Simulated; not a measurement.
C2H5F3OSi

Input

```
crystal:
  periodic: [false, false, false]
  atoms:
    - {symbol: F, position_ang: [-1.629256, -1.251227, 2.068367]}
    - {symbol: C, position_ang: [-1.281228, -1.142209, 0.778323]}
    - {symbol: F, position_ang: [-2.377025, -0.831675, 0.084972]}
    - {symbol: F, position_ang: [-0.865052, -2.339817, 0.365401]}
    - {symbol: C, position_ang: [-0.203920, -0.088300, 0.638058]}
    - {symbol: O, position_ang: [0.154419, 0.021234, -0.702133]}
    - {symbol: Si, position_ang: [1.312919, 1.058287, -1.253503]}
    - {symbol: H, position_ang: [-0.613623, 0.847555, 1.037502]}
    - {symbol: H, position_ang: [0.636650, -0.399770, 1.270315]}
    - {symbol: H, position_ang: [1.381241, 0.852681, -2.715419]}
    - {symbol: H, position_ang: [0.941904, 2.462225, -0.928432]}
    - {symbol: H, position_ang: [2.619870, 0.755816, -0.609451]}
basis:
  gaussian: {orbitals: def2-TZVPP}
hamiltonian: {xc: pbe0, dispersion: d4}
output: {orbitals: {seedname: orbitals}}
```

Command:

```sh
dft run in.yaml --threads 4 --pin off --events-out ev --progress --plain --max-ram 11315MiB
```

Geometry: PBE0-D4/def2-TZVP.

Method: RKS PBE0-D4/def2-TZVPP.

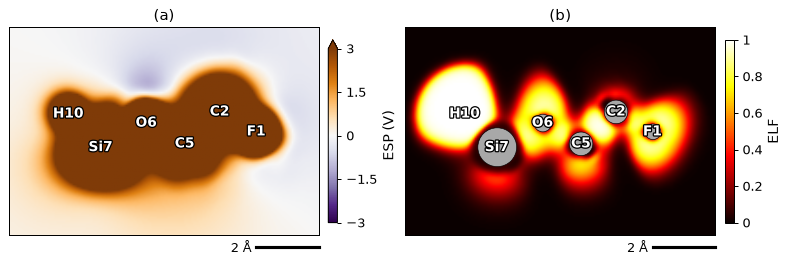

Figure 1. (a) electrostatic potential; (b) ELF on the plane of atoms C2, C5 and O6. Grey discs cover the atomic cores in the ELF map.

Interpret the plot.

- The plane passes through F, C, O, Si and H nuclei.
- C–F (1.34 Å): the ELF peaks at about 0.85 between the atoms: a shared but strongly polarised pair.
- C–O (1.39 Å): the ELF peaks at about 0.85 between the atoms; a shared but strongly polarised pair.
- C–C (1.51 Å): the ELF peaks at about 1 between the atoms (a shared electron pair).
- Si–O (1.65 Å): the ELF peaks at about 0.85 between the atoms; a polar covalent bond.
- Si–H (1.48 Å): the ELF climbs to about 1 towards the hydrogen, as it does in any bond to H.
- The ELF also peaks beside F1 and O6, away from the bonds: lone-pair regions.
- In this plane, outside the dense part of the molecule, the potential is most negative (−1.1 V) near O6.

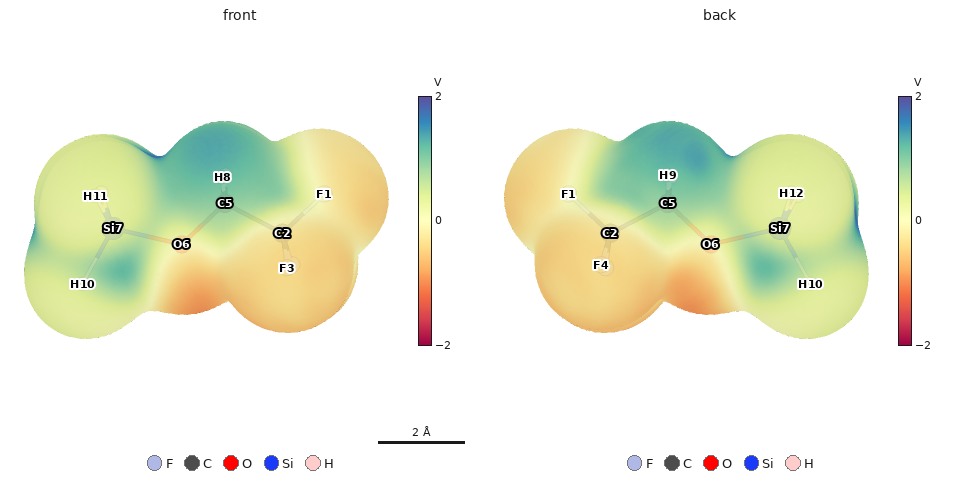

Figure 2. The electrostatic potential painted on the density surface at 0.002 e/bohr³, seen from the front and from behind; red is negative and blue positive.

Where is the surface potential most negative and most positive?

The most negative region (about −0.9 V) lies over O6, the most positive (about +1.8 V) over Si7.

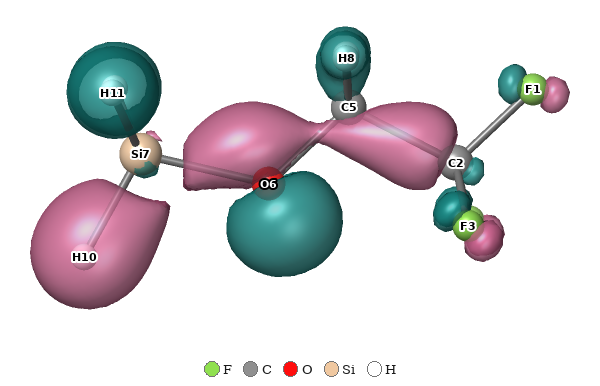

Figure 3. The HOMO−1 at ±0.15 Å⁻³ᐟ² (teal and pink are the two phases), seen across its widest extent.

Describe this orbital and give its energy.

It lies mainly on O6 (about 35 %), Si7 (about 20 %), H10 (about 10 %), C5 (about 10 %), H11 (about 5 %) and H12 (about 5 %). Its energy is −9.51 eV.

The PBE0-D4/def2-TZVPP single point behind this (12 atoms in its input) took 1.7 s on 4 threads of AMD EPYC 9R45. The host was shared, so the time is rough. The program was a development build.
